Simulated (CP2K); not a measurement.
# Core excitations of borylethylene, part 2 of 2

Where do the core excitations of borylethylene lie (C K and B K edges), and which settings decide that?

CP2K 2026.2; core excitations of borylethylene by linear-response TDDFT with core-valence separation.

So far. Step 2 (Relaxing the start structure): The optimisation converged. Bond lengths (Å): B1–C2 1.536, C2–C3 1.352, B–H 1.199 to 1.200, C–H 1.093 to 1.095. Step 4 (GW2X correction, C K edge): Against PBEh(45%) in aug-cc-pVDZ, the leading lines move by +6.13 eV (C2, to 286.02) and +6.14 eV (C3, to 286.09).

**5. B K edge, PBEh(45%), aug-cc-pVDZ**

Level of this step: core excitations by linear-response TDDFT with core-valence separation, all-electron GAPW, PBEh(45%) (CP2K).

One atom of each bonding pattern is excited: B1 (bonded to C and 2 H).

run.inp reads:

```
&GLOBAL
  PROJECT mol
  RUN_TYPE ENERGY
  PRINT_LEVEL LOW
  PREFERRED_DIAG_LIBRARY SCALAPACK
&END GLOBAL
&FORCE_EVAL
  &DFT
    BASIS_SET_FILE_NAME EMSL_BASIS_SETS
    POTENTIAL_FILE_NAME POTENTIAL
    AUTO_BASIS RI_XAS MEDIUM
    CHARGE 0
    &MGRID
      CUTOFF 300
      REL_CUTOFF 50
      NGRIDS 5
    &END MGRID
    &QS
      METHOD GAPW
    &END QS
    &POISSON
      PERIODIC NONE
      PSOLVER WAVELET
    &END POISSON
    &SCF
      SCF_GUESS RESTART
      EPS_SCF 1.0E-07
      MAX_SCF 60
    &END SCF
    &XC
      &XC_FUNCTIONAL
        &HYB_GGA_XC_PBEH
          _BETA 0.45
        &END HYB_GGA_XC_PBEH
      &END XC_FUNCTIONAL
      &HF
        FRACTION 0.45
        &MEMORY
          MAX_MEMORY 4800
        &END MEMORY
      &END HF
    &END XC
    &XAS_TDP
      &DONOR_STATES
        DEFINE_EXCITED BY_INDEX
        ATOM_LIST 1
        STATE_TYPES 1s
        N_SEARCH 3
        LOCALIZE
      &END DONOR_STATES
      TAMM_DANCOFF T
      N_EXCITED 30
      GRID B 150 200
      &KERNEL
        RI_REGION 3
        &XC_FUNCTIONAL
          &HYB_GGA_XC_PBEH
            _BETA 0.45
          &END HYB_GGA_XC_PBEH
        &END XC_FUNCTIONAL
        &EXACT_EXCHANGE
          FRACTION 0.45
        &END EXACT_EXCHANGE
      &END KERNEL
    &END XAS_TDP
    &LOCALIZE
    &END LOCALIZE
  &END DFT
  &SUBSYS
    &CELL
      ABC 13 13 13
      PERIODIC NONE
    &END CELL
    &TOPOLOGY
      &CENTER_COORDINATES
      &END CENTER_COORDINATES
    &END TOPOLOGY
    &COORD
      B     1.289571    0.026267    0.096199
      C    -0.143882   -0.526016    0.075362
      C    -1.201720    0.287226   -0.141085
      H     2.237595   -0.682312    0.286942
      H     1.458192    1.201068   -0.083553
      H    -0.350715   -1.589864    0.233522
      H    -1.055525    1.357617   -0.305216
      H    -2.233517   -0.073988   -0.162170
    &END COORD
    &KIND B
      BASIS_SET aug-cc-pVDZ
      POTENTIAL ALL
    &END KIND
    &KIND C
      BASIS_SET aug-cc-pVDZ
      POTENTIAL ALL
    &END KIND
    &KIND H
      BASIS_SET aug-cc-pVDZ
      POTENTIAL ALL
    &END KIND
  &END SUBSYS
&END FORCE_EVAL
```

Command:

```console
OMP_NUM_THREADS=2 cp2k.psmp -i run.inp -o run.out
```

Numbers of over 12 decimals in the logs are rounded to 6 here.

Output:

```text
 [... SCF ...]
 Total energy:                                              -103.908169
 [...]
  # Start of calculations for donor state of type 1s for atom   1 of kind B
    The following localized MO(s) have been associated with the donor state(s)
    based on the overlap with the components of a minimal STO basis:
                                             Spin   MO index     overlap(sum)
                                                1          3          1.01491
    The next best overlap for spin 1 is 0.00000 for MO with index    1
    Mulliken population analysis retricted to the associated MO(s) yields:
                                                  Spin  MO index     charge
                                                     1         3      1.017
    Calculations done:
    First singlet XAS excitation energy (eV):                183.581953
  !===========================================================================!
  !     End of TDDFPT driven X-rays absorption spectroscopy calculations      !
  !===========================================================================!
 ENERGY| Total FORCE_EVAL ( QS ) energy [hartree]           -103.908169
```

Wall time 14 s (2 threads of AMD EPYC 7B13 (Zen 3), shared host); peak memory 1.3 GiB; 21 s of CPU time.

114 basis functions. The leading line of an atom is its first one with 35 % of the strongest within 2.5 eV of its lowest line over the strength cut. The first lines with a strength over 0.0015, states within 0.01 eV together:

```
                    atom  energy (eV)  states  strength, one atom
B1 (bonded to C and 2 H)       183.58       1              0.0686
                               188.75       1              0.0050
                               189.16       1              0.0042
                               189.51       1              0.0099
                               189.78       1              0.0019
                               190.12       1              0.0083
                               190.31       1              0.0033
```

On this uncorrected scale the thresholds (GW2X ionisation energy less its shift, from the run below) lie at B1 190.7 eV; lines above them are discretised continuum.

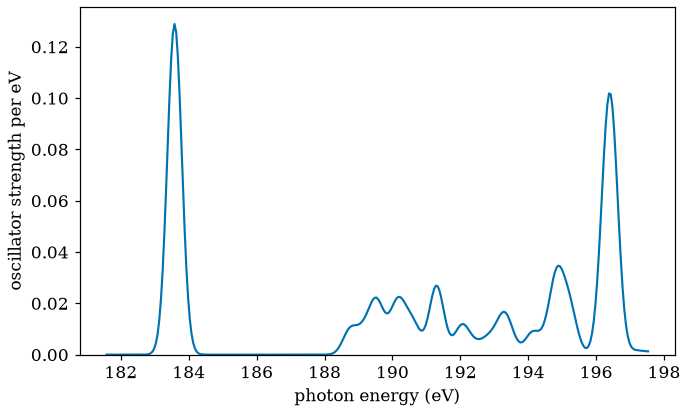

The B K spectrum of all atoms, Gaussian full width 0.5 eV.

**6. GW2X correction, B K edge**

Changed: GW2X switched on. The orbitals of the earlier run with this functional and basis are copied in, so most of the SCF is skipped.

run.inp: that of step 5 with these lines changed.

```diff
@@ -64,2 +64,4 @@
       &END KERNEL
+      &GW2X
+      &END GW2X
     &END XAS_TDP
```

Output:

```text
 [... SCF ...]
 Total energy:                                              -103.908169
 [...]
  # Start of calculations for donor state of type 1s for atom   1 of kind B
    The following localized MO(s) have been associated with the donor state(s)
    based on the overlap with the components of a minimal STO basis:
                                             Spin   MO index     overlap(sum)
                                                1          3          1.01491
[...]
3                        0.002313
      Final GW2X shift for this donor MO (eV):   7.281015
    Calculations done:
    First singlet XAS excitation energy (eV):                190.862969
    Ionization potentials for XPS (GW2X):                    197.937489
  !===========================================================================!
  !     End of TDDFPT driven X-rays absorption spectroscopy calculations      !
  !===========================================================================!
 ENERGY| Total FORCE_EVAL ( QS ) energy [hartree]           -103.294277
```

The job ended after 16 s (2 threads; peak memory 1.3 GiB).

The closing ENERGY line (-103.294 Ha) differs from the SCF total energy (-103.908 Ha); it is printed after the GW2X step and isn't used here.

Against PBEh(45%) in aug-cc-pVDZ, the leading line moves by +7.28 eV, to 190.86 eV.

```
atom  GW2X shift (eV)  core ionisation energy (eV)  leading line (eV)  term value (eV)
  B1             7.28                       197.94             190.86             7.08
```

**7. Another functional, C K edge**

Changed: functional from PBEh(45%) to BHandHLYP.

run.inp reads:

```
&GLOBAL
  PROJECT mol
  RUN_TYPE ENERGY
  PRINT_LEVEL LOW
  PREFERRED_DIAG_LIBRARY SCALAPACK
&END GLOBAL
&FORCE_EVAL
  &DFT
    BASIS_SET_FILE_NAME EMSL_BASIS_SETS
    POTENTIAL_FILE_NAME POTENTIAL
    AUTO_BASIS RI_XAS MEDIUM
    CHARGE 0
    &MGRID
      CUTOFF 300
      REL_CUTOFF 50
      NGRIDS 5
    &END MGRID
    &QS
      METHOD GAPW
    &END QS
    &POISSON
      PERIODIC NONE
      PSOLVER WAVELET
    &END POISSON
    &SCF
      SCF_GUESS ATOMIC
      EPS_SCF 1.0E-07
      MAX_SCF 60
    &END SCF
    &XC
      &XC_FUNCTIONAL
        &HYB_GGA_XC_BHANDHLYP
        &END HYB_GGA_XC_BHANDHLYP
      &END XC_FUNCTIONAL
      &HF
        FRACTION 0.5
        &MEMORY
          MAX_MEMORY 4800
        &END MEMORY
      &END HF
    &END XC
    &XAS_TDP
      &DONOR_STATES
        DEFINE_EXCITED BY_INDEX
        ATOM_LIST 2 3
        STATE_TYPES 1s 1s
        N_SEARCH 3
        LOCALIZE
      &END DONOR_STATES
      TAMM_DANCOFF T
      N_EXCITED 30
      GRID C 150 200
      &KERNEL
        RI_REGION 3
        &XC_FUNCTIONAL
          &HYB_GGA_XC_BHANDHLYP
          &END HYB_GGA_XC_BHANDHLYP
        &END XC_FUNCTIONAL
        &EXACT_EXCHANGE
          FRACTION 0.5
        &END EXACT_EXCHANGE
      &END KERNEL
    &END XAS_TDP
    &LOCALIZE
    &END LOCALIZE
  &END DFT
  &SUBSYS
    &CELL
      ABC 13 13 13
      PERIODIC NONE
    &END CELL
    &TOPOLOGY
      &CENTER_COORDINATES
      &END CENTER_COORDINATES
    &END TOPOLOGY
    &COORD
      B     1.289571    0.026267    0.096199
      C    -0.143882   -0.526016    0.075362
      C    -1.201720    0.287226   -0.141085
      H     2.237595   -0.682312    0.286942
      H     1.458192    1.201068   -0.083553
      H    -0.350715   -1.589864    0.233522
      H    -1.055525    1.357617   -0.305216
      H    -2.233517   -0.073988   -0.162170
    &END COORD
    &KIND B
      BASIS_SET aug-cc-pVDZ
      POTENTIAL ALL
    &END KIND
    &KIND C
      BASIS_SET aug-cc-pVDZ
      POTENTIAL ALL
    &END KIND
    &KIND H
      BASIS_SET aug-cc-pVDZ
      POTENTIAL ALL
    &END KIND
  &END SUBSYS
&END FORCE_EVAL
```

Output:

```text
 [... SCF ...]
 Total energy:                                              -103.966568
 [...]
  # Start of calculations for donor state of type 1s for atom   2 of kind C
    The following localized MO(s) have been associated with the donor state(s)
    based on the overlap with the components of a minimal STO basis:
                                             Spin   MO index     overlap(sum)
                                                1          2          0.98902
[...]
Mulliken population analysis retricted to the associated MO(s) yields:
                                                  Spin  MO index     charge
                                                     1         1      0.989
    Calculations done:
    First singlet XAS excitation energy (eV):                282.044956
  !===========================================================================!
  !     End of TDDFPT driven X-rays absorption spectroscopy calculations      !
  !===========================================================================!
 ENERGY| Total FORCE_EVAL ( QS ) energy [hartree]           -103.966568
```

It took 60 s on 2 threads; peak memory 1.3 GiB.

Against PBEh(45%) in aug-cc-pVDZ, the leading lines move by +2.32 eV (C2, to 282.21) and +2.10 eV (C3, to 282.05); the strength of C2's goes from 0.0264 to 0.0373. The next line of C2 over the strength cut lies 2.88 eV higher, against 2.71.

**8. Another functional, B K edge**

Changed: functional from PBEh(45%) to PBE0.

run.inp: that of step 5 with these lines changed.

```diff
@@ -25,3 +25,3 @@
     &SCF
-      SCF_GUESS RESTART
+      SCF_GUESS ATOMIC
       EPS_SCF 1.0E-07
@@ -32,3 +32,2 @@
         &HYB_GGA_XC_PBEH
-          _BETA 0.45
         &END HYB_GGA_XC_PBEH
@@ -36,3 +35,3 @@
       &HF
-        FRACTION 0.45
+        FRACTION 0.25
         &MEMORY
@@ -57,3 +56,2 @@
           &HYB_GGA_XC_PBEH
-            _BETA 0.45
           &END HYB_GGA_XC_PBEH
@@ -61,3 +59,3 @@
         &EXACT_EXCHANGE
-          FRACTION 0.45
+          FRACTION 0.25
         &END EXACT_EXCHANGE
```

Output:

```text
 [... SCF ...]
 Total energy:                                              -103.888010
 [...]
  # Start of calculations for donor state of type 1s for atom   1 of kind B
    The following localized MO(s) have been associated with the donor state(s)
    based on the overlap with the components of a minimal STO basis:
                                             Spin   MO index     overlap(sum)
                                                1          3          1.01851
    The next best overlap for spin 1 is 0.00000 for MO with index    1
    Mulliken population analysis retricted to the associated MO(s) yields:
                                                  Spin  MO index     charge
                                                     1         3      1.021
    Calculations done:
    First singlet XAS excitation energy (eV):                179.644678
  !===========================================================================!
  !     End of TDDFPT driven X-rays absorption spectroscopy calculations      !
  !===========================================================================!
 ENERGY| Total FORCE_EVAL ( QS ) energy [hartree]           -103.888010
```

Elapsed: 56 s, on 2 threads; peak memory 1.3 GiB.

Against PBEh(45%) in aug-cc-pVDZ, the leading line moves by -3.93 eV, to 179.65 eV; the strength of B1's goes from 0.0686 to 0.0508. The next line of B1 over the strength cut lies 3.76 eV higher, against 5.17.

**9. Another basis, C K edge**

Changed: basis from aug-cc-pVDZ to 6-31G*.

run.inp reads:

```
&GLOBAL
  PROJECT mol
  RUN_TYPE ENERGY
  PRINT_LEVEL LOW
  PREFERRED_DIAG_LIBRARY SCALAPACK
&END GLOBAL
&FORCE_EVAL
  &DFT
    BASIS_SET_FILE_NAME EMSL_BASIS_SETS
    POTENTIAL_FILE_NAME POTENTIAL
    AUTO_BASIS RI_XAS MEDIUM
    CHARGE 0
    &MGRID
      CUTOFF 300
      REL_CUTOFF 50
      NGRIDS 5
    &END MGRID
    &QS
      METHOD GAPW
    &END QS
    &POISSON
      PERIODIC NONE
      PSOLVER WAVELET
    &END POISSON
    &SCF
      SCF_GUESS ATOMIC
      EPS_SCF 1.0E-07
      MAX_SCF 60
    &END SCF
    &XC
      &XC_FUNCTIONAL
        &HYB_GGA_XC_PBEH
          _BETA 0.45
        &END HYB_GGA_XC_PBEH
      &END XC_FUNCTIONAL
      &HF
        FRACTION 0.45
        &MEMORY
          MAX_MEMORY 4800
        &END MEMORY
      &END HF
    &END XC
    &XAS_TDP
      &DONOR_STATES
        DEFINE_EXCITED BY_INDEX
        ATOM_LIST 2 3
        STATE_TYPES 1s 1s
        N_SEARCH 3
        LOCALIZE
      &END DONOR_STATES
      TAMM_DANCOFF T
      N_EXCITED 30
      GRID C 150 200
      &KERNEL
        RI_REGION 3
        &XC_FUNCTIONAL
          &HYB_GGA_XC_PBEH
            _BETA 0.45
          &END HYB_GGA_XC_PBEH
        &END XC_FUNCTIONAL
        &EXACT_EXCHANGE
          FRACTION 0.45
        &END EXACT_EXCHANGE
      &END KERNEL
    &END XAS_TDP
    &LOCALIZE
    &END LOCALIZE
  &END DFT
  &SUBSYS
    &CELL
      ABC 13 13 13
      PERIODIC NONE
    &END CELL
    &TOPOLOGY
      &CENTER_COORDINATES
      &END CENTER_COORDINATES
    &END TOPOLOGY
    &COORD
      B     1.289571    0.026267    0.096199
      C    -0.143882   -0.526016    0.075362
      C    -1.201720    0.287226   -0.141085
      H     2.237595   -0.682312    0.286942
      H     1.458192    1.201068   -0.083553
      H    -0.350715   -1.589864    0.233522
      H    -1.055525    1.357617   -0.305216
      H    -2.233517   -0.073988   -0.162170
    &END COORD
    &KIND B
      BASIS_SET 6-31G*
      POTENTIAL ALL
    &END KIND
    &KIND C
      BASIS_SET 6-31G*
      POTENTIAL ALL
    &END KIND
    &KIND H
      BASIS_SET 6-31G*
      POTENTIAL ALL
    &END KIND
  &END SUBSYS
&END FORCE_EVAL
```

Output:

```text
 [... SCF ...]
 Total energy:                                              -103.894846
 [...]
  # Start of calculations for donor state of type 1s for atom   2 of kind C
    The following localized MO(s) have been associated with the donor state(s)
    based on the overlap with the components of a minimal STO basis:
                                             Spin   MO index     overlap(sum)
                                                1          2          0.99793
[...]
Mulliken population analysis retricted to the associated MO(s) yields:
                                                  Spin  MO index     charge
                                                     1         1      0.999
    Calculations done:
    First singlet XAS excitation energy (eV):                279.893981
  !===========================================================================!
  !     End of TDDFPT driven X-rays absorption spectroscopy calculations      !
  !===========================================================================!
 ENERGY| Total FORCE_EVAL ( QS ) energy [hartree]           -103.894846
```

The job ended after 45 s (2 threads; peak memory 1.1 GiB).

Against PBEh(45%) in aug-cc-pVDZ, the leading lines move by -0.02 eV (C2, to 279.87) and -0.06 eV (C3, to 279.89); the strength of C2's goes from 0.0264 to 0.0251. The next line of C2 over the strength cut lies 2.96 eV higher, against 2.71.

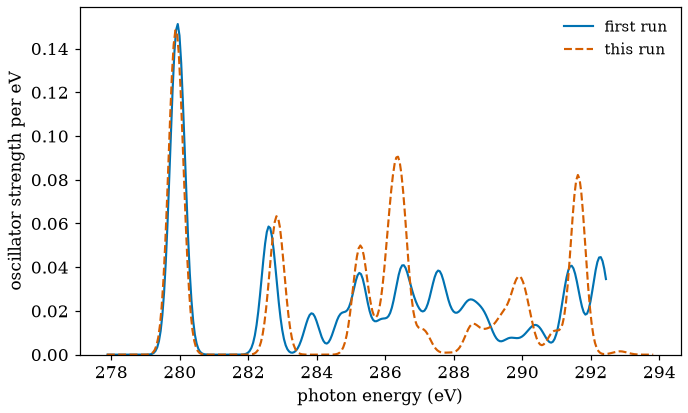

This run beside the first.

**10. GW2X on another functional, B K edge**

Changed: functional from PBEh(45%) to PBE0 and GW2X switched on. The orbitals of the earlier run with this functional and basis are copied in, so most of the SCF is skipped.

run.inp: that of step 5 with these lines changed.

```diff
@@ -32,3 +32,2 @@
         &HYB_GGA_XC_PBEH
-          _BETA 0.45
         &END HYB_GGA_XC_PBEH
@@ -36,3 +35,3 @@
       &HF
-        FRACTION 0.45
+        FRACTION 0.25
         &MEMORY
@@ -57,3 +56,2 @@
           &HYB_GGA_XC_PBEH
-            _BETA 0.45
           &END HYB_GGA_XC_PBEH
@@ -61,5 +59,7 @@
         &EXACT_EXCHANGE
-          FRACTION 0.45
+          FRACTION 0.25
         &END EXACT_EXCHANGE
       &END KERNEL
+      &GW2X
+      &END GW2X
     &END XAS_TDP
```

Output:

```text
 [... SCF ...]
 Total energy:                                              -103.888010
 [...]
  # Start of calculations for donor state of type 1s for atom   1 of kind B
    The following localized MO(s) have been associated with the donor state(s)
    based on the overlap with the components of a minimal STO basis:
                                             Spin   MO index     overlap(sum)
                                                1          3          1.01851
[...]
3                        0.002676
      Final GW2X shift for this donor MO (eV):  13.085635
    Calculations done:
    First singlet XAS excitation energy (eV):                192.730312
    Ionization potentials for XPS (GW2X):                    197.710176
  !===========================================================================!
  !     End of TDDFPT driven X-rays absorption spectroscopy calculations      !
  !===========================================================================!
 ENERGY| Total FORCE_EVAL ( QS ) energy [hartree]           -103.288557
```

The job ended after 15 s (2 threads; peak memory 1.3 GiB; 22 s of CPU time).

The closing ENERGY line (-103.289 Ha) differs from the SCF total energy (-103.888 Ha); it is printed after the GW2X step and isn't used here.

Against PBEh(45%) in aug-cc-pVDZ, the leading line moves by +9.15 eV, to 192.73 eV. The next line of B1 over the strength cut lies 3.76 eV higher, against 5.17.

```
atom  GW2X shift (eV)  core ionisation energy (eV)  leading line (eV)  term value (eV)
  B1            13.09                       197.71             192.73             4.98
```

**11. The C K edge level by level**

```
           level  exact exchange (%)  C2 (eV)  C3 (eV)
       PBEh(45%)                  45   279.89   279.95
       BHandHLYP                  50   282.21   282.05
PBEh(45%) + GW2X                  45   286.02   286.09
```

Leading lines.

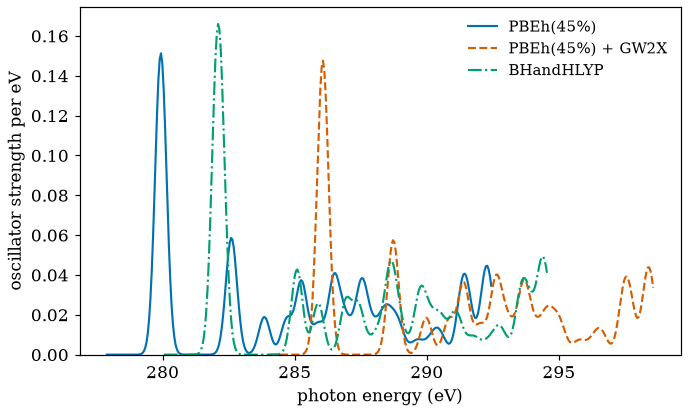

The spectrum at each level.

**12. The B K edge level by level**

```
           level  exact exchange (%)  B1 (eV)
            PBE0                  25   179.65
       PBEh(45%)                  45   183.58
     PBE0 + GW2X                  25   192.73
PBEh(45%) + GW2X                  45   190.86
```

Leading lines.

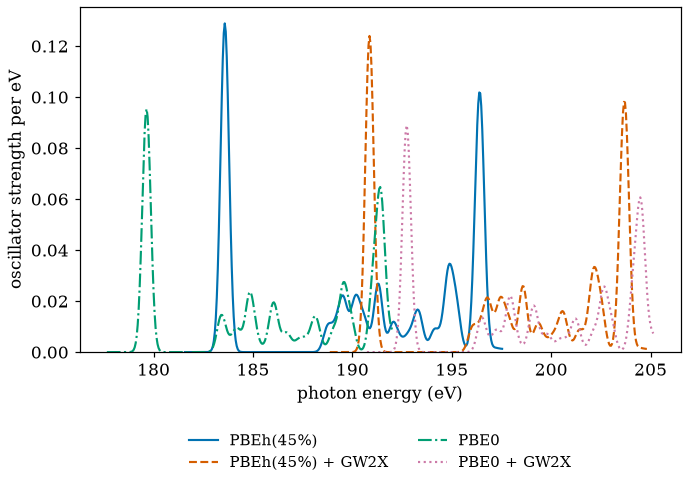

The spectrum at each level.

**13. Outcome**

```
C 1s ionisation energy, PBEh(45%) + GW2X  : C2 291.82 and C3 292.84 eV
B 1s ionisation energy, PBEh(45%) + GW2X  : B1 197.94 eV
C K edge, leading lines, PBEh(45%) + GW2X : C2 286.02 eV and C3 286.09 eV
B K edge, leading lines, PBEh(45%) + GW2X : B1 190.86 eV
```

In words: At the C K edge the leading line of C2 moves from 279.9 eV (PBEh(45%)) to 282.2 eV (BHandHLYP); with GW2X it lies at 286.0 eV (PBEh(45%)). At PBEh(45%) + GW2X the leading lines run from C2 (bonded to B, C and H) to C3 (bonded to C and 2 H) over 0.07 eV. With GW2X the ionisation energy of B1 follows the functional less (197.71 and 197.94 eV) than the term value does (4.98 and 7.08 eV). At the B K edge the leading line of B1 moves from 179.7 eV (PBE0) to 183.6 eV (PBEh(45%)); with GW2X it lies at 192.7 eV (PBE0) and 190.9 eV (PBEh(45%)). Lines are vertical, at one geometry, with no vibrational structure. GW2X ionisation energies and lines can be off by 1 to 2 eV either way, and a good line position may hide errors that cancel. These values hold no scalar relativity, about 0.1 eV for C 1s. Rydberg lines, and the discretised continuum above threshold, depend on the basis and the box.

[Banner, clock and machine lines of the logs are left out without a mark of their own.]

[Logs are printed without paths, hosts, clocks, repeated set-up lines and the standing remarks that a program may print on its own settings, such as how far it seeks lower states.]

[Hosts, paths, dates, database ids (printed as entryN), source tags and the programs' standing remarks are cut or masked in the printed files.]
